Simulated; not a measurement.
**SiNH4O2 (SMILES N[Si](O)O): the energy, rung by rung**

SiNH4O2 has 8 atoms, charge 0, and is taken as a doublet. SMILES: `N[Si](O)O`. The shape was relaxed beforehand at PBE0/def2-SVP. This is one conformer, not always the lowest.

```xyz
8

N    -0.5021    1.2769    0.1282
Si    0.0960   -0.2439   -0.3827
O     1.6593   -0.2895    0.2096
O    -0.9674   -1.3479    0.2862
H     0.0707    2.1094    0.0659
H    -1.4941    1.4787    0.1116
H     2.2554   -0.8592   -0.2853
H    -1.0257   -2.1818   -0.1892
```

Quantity: the dissociation energy of the H8–O4 bond into doublet H and singlet SiNH3O2 (shapes relaxed at PBE0/def2-SVP, no zero-point term), in eV. The values are calculated.

```csv
level,kind,program,value (eV),CPU time (all runs)
UHF/def2-SVP,Hartree–Fock,unnamed code,2.05,1.6 s
USVWN5/def2-SVP,LDA,unnamed code,2.41,2.2 s
UPBE/def2-SVP,GGA,unnamed code,2.10,4 s
U-r2SCAN/def2-SVP,meta-GGA,unnamed code,2.23,9.4 s
UB3LYP/def2-SVP,global hybrid,unnamed code,2.17,5.3 s
UCAM-B3LYP/def2-SVP,range-separated hybrid,unnamed code,2.22,5.9 s
UB2PLYP/def2-SVP,double hybrid,unnamed code,2.03,7 s
RPA@PBE/def2-SVP,RPA,unnamed code,1.98,9.2 s
```

The values span 1.98 to 2.41 eV. A fragment with an even electron count was run as a singlet and may have a lower triplet. Measured bond enthalpies also hold zero-point and thermal terms, a few tenths of an eV less. Times are those of the runs behind each value, whatever else they computed, on shared processors: orders of magnitude only.

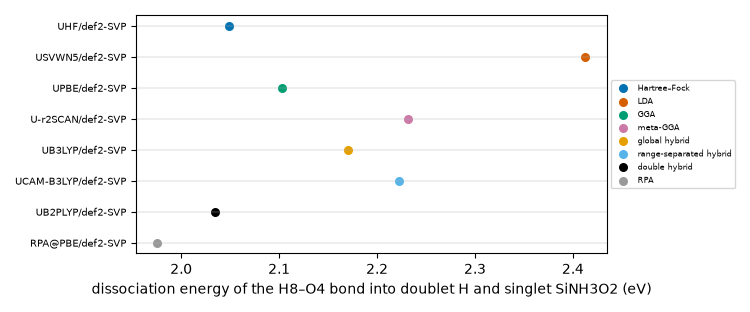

The values of the table, level by level.

Hardware used for the timed runs behind this: one thread of Arm Neoverse V1. The hosts were shared with other jobs. The program was a development build.
